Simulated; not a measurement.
# Ti2C: what a guessed cell relaxes into, part 2 of 2

The task: take a trial cell of Ti2C to zero force and stress.

DFT PBE, scalar-relativistic, plane waves, PAW. Earlier steps stand in the parts before.

### Step 4. Spin check on a coarse mesh

File input.yaml:

```yaml
crystal:
  lattice:
    - [3.0605341952, 0.0, 0.0]
    - [0.0, 3.0605341952, 0.0]
    - [0.0, 0.0, 4.1896459359]
  atoms:
    - { symbol: Ti, position: [0.0, 0.0, 0.0], spin: 1.0 }
    - { symbol: Ti, position: [0.5, 0.5, 0.5], spin: 1.0 }
    - { symbol: C, position: [0.0, 0.0, 0.5] }
basis:
  ecutwfc: 420
kpoints:
  mp_grid: { grid: [6, 6, 4] }
hamiltonian:
  xc: pbe
scf:
  occupations: { method: gaussian, width: 0.1 }
  lower_state_search: "off"
output:
  forces: true
  stress: true
  eigenvalues: true
  populations: true
magnetization:
  spin_polarized: true
```

Started as:

```bash
dft run input.yaml --threads 1 --pin off --max-ram 2048MiB --backend cpu --events-out ev --progress --plain --runs-dir out
```

Output, shortened:

```text
[...]
SCF converged after 18 iterations
Magnetization: -0.0000 μB (14.0000 up, 14.0000 down)
Absolute magnetization: 0.0000 μB (∫|ρ↑−ρ↓|, with the PAW one-centre terms)
Spin contamination: 0.0000 ħ² per cell (⟨S²⟩ above its minimum at these occupations)
Per-site moments (μB) at R_I (Å): [(-4.881413625947482e-6, 0.8641144742793749), (-1.4612913691213966e-6, 0.8927013494351834), (5.916583020940613e-7, 0.8641144742793749)]
Free energy (F): -5251.826028 eV
[...]
E sigma→0 (E₀):  -5251.819082 eV
Entropy (-TS):   -0.013892 eV (-4.631 meV/atom)
Fermi energy:    13.293937 eV
[...]
--- Forces (eV/Å), atoms counted from 1 ---
  atom   1  Ti    -0.00000000     0.00000000     0.00000000
  atom   2  Ti     0.00000000     0.00000000     0.00000000
  atom   3  C      0.00000000     0.00000000     0.00000000
[...]
--- Stress (GPa, compression-positive) ---
        0.027075       0.000000       0.000000
        0.000000       0.027075       0.000000
        0.000000       0.000000      -0.049168
  P = ⅓ Tr σ = 0.0017 GPa (0.017 kbar)
--- Band table (eV; the first three rows and the last of 60) ---
  k-point 0 ↑: bands = ["-43.2873", "-43.1669", "-19.7319", "-19.4870", "-19.4870", "-19.2929", "-19.2929", "-19.2663", "1.6028", "9.7925", "11.4486", "11.7494", "13.8613", "13.8613", "14.0608", "14.0608", "14.3120", "15.1608", "15.4506"]
[...]
--- Löwdin populations: 3 sites ---
  site symbol       q [e]    m [muB]
     0     Ti     11.4868    -0.0000
     1     Ti     11.4053    -0.0000
     2      C      4.8801     0.0000
  spilling = 0.008133 (of n_electrons = 28.000000)
```

It took 5.2 s on 1 thread of Arm Neoverse V2, shared host; peak memory 0.31 GiB.

Per atom:

```
atom  Löwdin electrons
 Ti1             11.49
 Ti2             11.41
  C3              4.88
```

The Löwdin counts miss 0.23 of the 28 electrons, which the atomic orbitals do not span, so they are no charges.

The same cell is solved with trial moments on Ti. The largest site moment that stays is 0.00 μB and the cell's total 0.00 μB. The workflow keeps spin only above 0.25 μB on a site, so the next run goes without spin.

### Step 5. Final relaxation

The end of the coarse run is made exact in the group found at a tolerance of 0.06 Å and reduced to its primitive cell.

File input.yaml:

```yaml
crystal:
  lattice:
    - [3.0605341952, 0.0, 0.0]
    - [0.0, 3.0605341952, 0.0]
    - [0.0, 0.0, 4.1896459359]
  atoms:
    - { symbol: Ti, position: [0.0, 0.0, 0.0] }
    - { symbol: Ti, position: [0.5, 0.5, 0.5] }
    - { symbol: C, position: [0.0, 0.0, 0.5] }
basis:
  ecutwfc: 420
kpoints:
  mp_grid: { grid: [16, 16, 12] }
hamiltonian:
  xc: pbe
scf:
  occupations: { method: gaussian, width: 0.1 }
output:
  forces: true
  stress: true
  eigenvalues: true
  write_density: true
  write_potential: true
  elf: true
  volumetric_format: npy
relax:
  adjacent_minimum: "off"
  f_tol: 0.01
  max_steps: 80
  cell: { stress_tol: 0.05 }
```

Started as:

```bash
dft run input.yaml --threads 1 --pin off --max-ram 2048MiB --backend cpu --events-out ev --progress --plain --runs-dir out
```

Output, shortened:

```text
Warning: RAYON_NUM_THREADS=1 ignored (pool sized by the plan → 1); use --threads N
[...]
[... 4 set-up lines as earlier in the session ...]
[...]
Crystal: 3 atoms, lattice volume = 39.244 Å³
Basis set: ecut = 420 eV, 759 PW (Γ), exchange–correlation on 48×48×60 points (8 copies of the dense FFT grid, shifted against one another)
Bands: 18, of which v1, the nominal top of the filled ones, is band 14 counted from 1 (13 counted from 0)
[... 1 set-up line as earlier in the session ...]
Space group: P4/mmm (ITA 123), of the structure as read, at distance tolerance 3.4e-5 Å
k-points: 315 of 3072
[...]
SCF iter   1: F=—  HF=-5251.834139 eV  |F-HF|=—  |Δ(HF+E_count)|=         —  Δρ=1.37e-2  dr2=1.01e-1  ethr=1.77e-3  ⟨swp⟩=4.0  Hψ=23035  notcnv=0
[...]
        0.000000      -0.010235      -0.000000
       -0.000000      -0.000000      -0.004673
  P = ⅓ Tr σ = -0.0084 GPa (-0.084 kbar)
--- Band table (eV; the first three rows and the last of 315) ---
  k-point 0: bands = ["-43.2875", "-43.1636", "-19.7344", "-19.4822", "-19.4822", "-19.2878", "-19.2878", "-19.2682", "1.6009", "9.7917", "11.4235", "11.7548", "13.8718", "13.8718", "14.0684", "14.0684", "14.3009", "15.1726"]
[...]
--- Relaxed structure (3 steps of the walk, 3 accepted, 1 SCFs on fresh bases) ---
  F+E_penalty+E_count = -5251.82279950 eV   max|allowed force component| = 2.318e-28 eV/Å   (the final SCF, on the basis selected at the relaxed cell)
  cell:  # Å, volume = 39.2410 Å³
    - [3.057186750687879, -3.252233574174217e-35, 0.0]
    - [-3.252233574174217e-35, 3.057186750687879, 0.0]
    - [0.0, 0.0, 4.198517868562969]
  atoms:
    - { symbol: Ti, position: [2.9049358836319908e-36, -6.553389402530301e-37, 0.0] }
    - { symbol: Ti, position: [0.5, 0.5, 0.5000000000000001] }
    - { symbol: C, position: [-1.226820101582351e-35, -6.553389402530301e-37, 0.5000000000000001] }
```

Wall time 49 s (1 thread of Arm Neoverse V2, shared host); peak memory 0.48 GiB.

Relaxation path:

| step | E - E(step 1) (eV/cell) | largest force component (eV/Å) | pressure (GPa) | volume (Å³) |
| --- | --- | --- | --- | --- |
| 1 | 0.0000 | 0.0000 | 0.02 | 39.24 |
| 2 | -0.0002 | 0.0000 | 0.02 | 39.24 |
| 3 | -0.0003 | 0.0000 | -0.01 | 39.24 |
| 4 | -0.0003 | 0.0000 | -0.01 | 39.24 |

Step 1 is the start. Step 4 repeats the geometry before it on a plane-wave basis chosen anew for that cell, so its energy need not be comparable with the rows above.

|  | before | after | change |
| --- | --- | --- | --- |
| a (Å) | 3.061 | 3.057 | -0.1 % |
| b (Å) | 3.061 | 3.057 | -0.1 % |
| c (Å) | 4.190 | 4.199 | +0.2 % |
| volume (Å³/atom) | 13.08 | 13.08 | 0.0 % |
| shortest distance (Å) | 2.095 | 2.099 | +0.2 % |
| space group (0.01 Å) | P4/mmm | P4/mmm | same |

Forces and stress were held to the start's 16 operations: a distortion of lower symmetry was not tested.

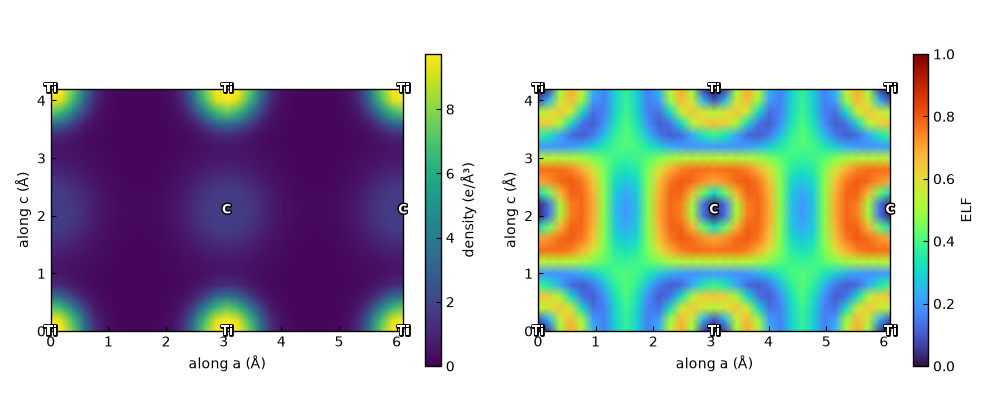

Density (left) and ELF (right) in a lattice plane of the grid's cell (edges 3.06 and 4.20 Å, at 1.000 of the third edge), which holds Ti and C. Only atoms in the plane are labelled. Both are smooth fields of the valence electrons: close to the nuclei they are not physical.

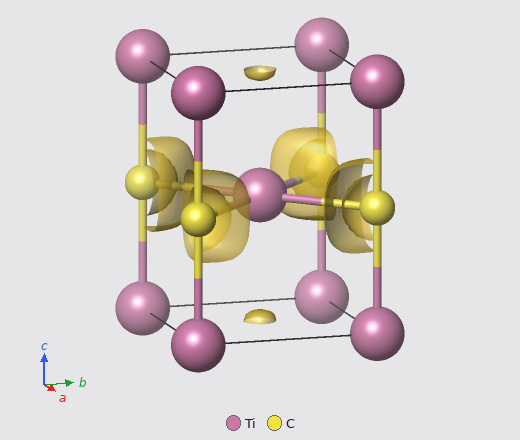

Surface of ELF = 0.74, drawn in one cell.

The highest ELF values outside the cores: 0.80 beside C, off the lines to its neighbours, 0.8 Å from C; 0.80 in the shell around C, 0.7 Å from C; 0.77 between the atoms, 2.1 Å from Ti.

### Step 6. Outcome

This closing draws on all 2 parts. Changes of volume or cell count from the first structure of part 1.

| quantity | value |
| --- | --- |
| symmetry at the end (tolerance 0.05 Å) | space group P4/mmm (No. 123) |
| conventional cell | a = 3.057 Å, b = 3.057 Å, c = 4.199 Å, α = 90.00°, β = 90.00°, γ = 90.00° |
| volume | 13.08 Å³/atom |
| energy over the elements | -0.51 eV/atom |
| gap on the mesh | none (metal) |

What this shows: The space group P4/mmm (No. 123) is kept, and the volume per atom shrinks by 7.0 % from the first guess. It lies below the elements, which doesn't yet make it stable: competing phases were not computed in this session. No finished test with a distortion of lower symmetry is shown, so the end may be a saddle point. Other magnetic orders were not searched.
